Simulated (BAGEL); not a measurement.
# Si2H4Cl (SMILES [SiH2][SiH2]Cl) at UHF/aug-cc-pVDZ (density fitting with qzvpp-jkfit)

Aim: the vertical ionisation energy of Si2H4Cl at UHF/aug-cc-pVDZ (density fitting with qzvpp-jkfit), from 2 runs. 

The results are computed with BAGEL 1.2.2.

2 further runs of the same task are left out: 2 set aside as unsound or not needed.

## 1. The system as given

Si2H4Cl: 7 atoms, total charge 0, spin state doublet. As SMILES, `[SiH2][SiH2]Cl`. The shape is that of a PBE0-D4/def2-TZVP optimisation. This is one conformer, not always the lowest.

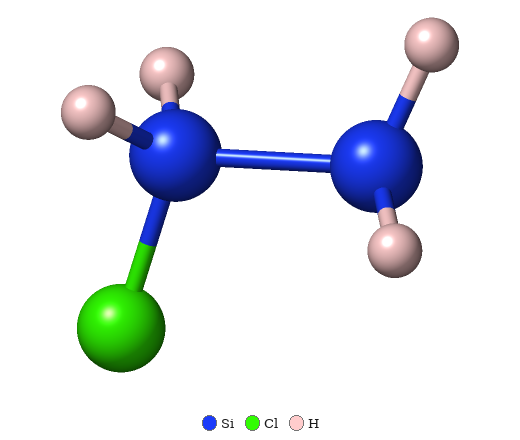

Viewed from a chosen angle; silicon blue, chlorine green, hydrogen pink.

## 2. The energy at UHF/aug-cc-pVDZ (density fitting with qzvpp-jkfit)

hf.json reads:

```json
{ "bagel" : [

{
  "title" : "molecule",
  "basis" : "aug-cc-pvdz.json",
  "df_basis" : "qzvpp-jkfit",
  "angstrom" : true,
  "geometry" : [
    { "atom" : "Si", "xyz" : [   -1.304600,    0.197100,   -0.490100 ] },
    { "atom" : "Si", "xyz" : [    0.776300,   -0.077600,    0.507200 ] },
    { "atom" : "Cl", "xyz" : [    0.893700,   -2.004700,    1.231800 ] },
    { "atom" : "H", "xyz" : [   -1.568700,   -0.750400,   -1.605500 ] },
    { "atom" : "H", "xyz" : [   -1.580900,    1.597700,   -0.913100 ] },
    { "atom" : "H", "xyz" : [    0.925300,    0.861100,    1.647000 ] },
    { "atom" : "H", "xyz" : [    1.920200,    0.108800,   -0.423000 ] }
  ]
},
{ "title" : "uhf", "nopen" : 1 },
{ "title" : "print", "file" : "orbitals.molden", "orbitals" : true }

]}
```

The basis set aug-cc-pVDZ is read from a file made from the Basis Set Exchange's data (not shown).

The run is started by

```sh
$ BAGEL_NUM_THREADS=1 BAGEL hf.json > hf.out
```

The log of the run:

```text
* using 1 threads per process

  ===============================================================
  ===============================================================

  *** Geometry ***

  { "atom" : "Si", "xyz" : [     -2.465337,      0.372465,     -0.926155 ] },
  { "atom" : "Si", "xyz" : [      1.466994,     -0.146643,      0.958469 ] },
  { "atom" : "Cl", "xyz" : [      1.688848,     -3.788334,      2.327765 ] },
  { "atom" : "H", "xyz" : [     -2.964413,     -1.418050,     -3.033955 ] },
  { "atom" : "H", "xyz" : [     -2.987468,      3.019215,     -1.725509 ] },
  { "atom" : "H", "xyz" : [      1.748564,      1.627243,      3.112379 ] },
  { "atom" : "H", "xyz" : [      3.628652,      0.205602,     -0.799354 ] },

  Number of auxiliary basis functions:      456

  Since a DF basis is specified, we compute 2- and 3-index integrals:
    o Being stored without compression. Storage requirement is 0.050 GB

  Number of basis functions:      117
  Number of electrons      :       49

    * METHOD: MOLECULE                             1.95

  *** Open-shell HF ***

  === Nuclear Repulsion ===
   181.6274829983

      * DIIS with orbital gradients will be used.

  === UHF iteration (aug-cc-pvdz.json) ===
      0      -1039.57881869          0.01964982           0.99
      1      -1039.68765036          0.00812664           0.93
      2      -1039.70449697          0.00316206           0.78
      3      -1039.70749745          0.00107378           0.67
      4      -1039.70804766          0.00028528           1.05
      5      -1039.70809878          0.00012571           1.01
      6      -1039.70811324          0.00002914           1.11
      7      -1039.70811477          0.00001440           0.93
      8      -1039.70811536          0.00000552           1.14
      9      -1039.70811544          0.00000222           0.94
     10      -1039.70811545          0.00000087           0.95
     11      -1039.70811545          0.00000033           1.20
     12      -1039.70811545          0.00000014           1.11
     13      -1039.70811545          0.00000006           0.71
     14      -1039.70811545          0.00000003           0.64
     15      -1039.70811545          0.00000002           0.87
     16      -1039.70811545          0.00000001           0.82
    * SCF iteration converged.

    * S^2 (UHF) is 0.7585

    * Permanent dipole moment:
           (    0.106453,    -0.567970,     0.263428) a.u.

    * METHOD: UHF                                 16.83

    * METHOD: PRINT                                0.03

  ===============================================================
```

Wall time 20 s (1 thread of Intel Xeon at 2.50GHz (Skylake/Cascade Lake), shared host).

## 3. The singlet cation

hf.json reads:

```json
{ "bagel": [

{
  "title": "molecule",
  "basis": "aug-cc-pvdz.json",
  "df_basis": "qzvpp-jkfit",
  "angstrom": true,
  "geometry": [
    { "atom": "Si", "xyz": [   -1.304600,    0.197100,   -0.490100 ] },
    { "atom": "Si", "xyz": [    0.776300,   -0.077600,    0.507200 ] },
    { "atom": "Cl", "xyz": [    0.893700,   -2.004700,    1.231800 ] },
    { "atom": "H", "xyz": [   -1.568700,   -0.750400,   -1.605500 ] },
    { "atom": "H", "xyz": [   -1.580900,    1.597700,   -0.913100 ] },
    { "atom": "H", "xyz": [    0.925300,    0.861100,    1.647000 ] },
    { "atom": "H", "xyz": [    1.920200,    0.108800,   -0.423000 ] }
  ]
},
{ "title": "hf", "charge": 1 },
{ "title": "print", "file": "orbitals.molden", "orbitals": true }

]}
```

The basis set aug-cc-pVDZ is read from a file made from the Basis Set Exchange's data (not shown).

The run is started by

```sh
$ BAGEL_NUM_THREADS=1 BAGEL hf.json > hf.out
```

The log of the run:

```text
* using 1 threads per process

  ===============================================================
  ===============================================================

  *** Geometry ***

  { "atom" : "Si", "xyz" : [     -2.465337,      0.372465,     -0.926155 ] },
  { "atom" : "Si", "xyz" : [      1.466994,     -0.146643,      0.958469 ] },
  { "atom" : "Cl", "xyz" : [      1.688848,     -3.788334,      2.327765 ] },
  { "atom" : "H", "xyz" : [     -2.964413,     -1.418050,     -3.033955 ] },
  { "atom" : "H", "xyz" : [     -2.987468,      3.019215,     -1.725509 ] },
  { "atom" : "H", "xyz" : [      1.748564,      1.627243,      3.112379 ] },
  { "atom" : "H", "xyz" : [      3.628652,      0.205602,     -0.799354 ] },

  Number of auxiliary basis functions:      456

  Since a DF basis is specified, we compute 2- and 3-index integrals:
    o Being stored without compression. Storage requirement is 0.050 GB

  Number of basis functions:      117
  Number of electrons      :       49

    * METHOD: MOLECULE                             1.76

  *** RHF ***

  === Nuclear Repulsion ===
   181.6274829983

      * DIIS with orbital gradients will be used.

  === RHF iteration (aug-cc-pvdz.json) ===
      0      -1039.22841357          0.01381691           0.65
      1      -1039.38434407          0.00486999           0.41
      2      -1039.40726827          0.00128647           0.24
      3      -1039.40916530          0.00026605           0.37
      4      -1039.40924586          0.00007520           0.50
      5      -1039.40925328          0.00002750           0.45
      6      -1039.40925478          0.00001068           0.59
      7      -1039.40925504          0.00000460           0.43
      8      -1039.40925510          0.00000132           0.55
      9      -1039.40925510          0.00000048           0.51
     10      -1039.40925511          0.00000017           0.61
     11      -1039.40925511          0.00000005           0.49
     12      -1039.40925511          0.00000002           0.36
     13      -1039.40925511          0.00000001           0.46
    * SCF iteration converged.

    * Permanent dipole moment:
           (    2.071686,    -1.737032,     1.284129) a.u.

    * METHOD: HF                                   7.61

    * METHOD: PRINT                                0.04

  ===============================================================
```

Wall time 11 s (1 thread of Intel Xeon at 2.50GHz (Skylake/Cascade Lake), shared host).

## 4. Summary of results

At UHF/aug-cc-pVDZ (density fitting with qzvpp-jkfit):

| quantity | value |
| --- | --- |
| doublet Si2H4Cl: total energy | -1039.70812 Eh |
| doublet Si2H4Cl: dipole moment | 1.61 D |
| doublet Si2H4Cl: ⟨S²⟩ | 0.758 |
| singlet cation: total energy | -1039.40926 Eh |
| singlet cation: HOMO energy | -16.51 eV |
| singlet cation: LUMO energy | -7.18 eV |
| singlet cation: HOMO–LUMO gap | 9.32 eV |
| vertical ionisation energy (to the singlet cation) | 8.132 eV |

In words: Removing an electron at fixed nuclei costs 8.13 eV (188 kcal/mol). Only the singlet of the ionised species was computed; a triplet could lie lower.
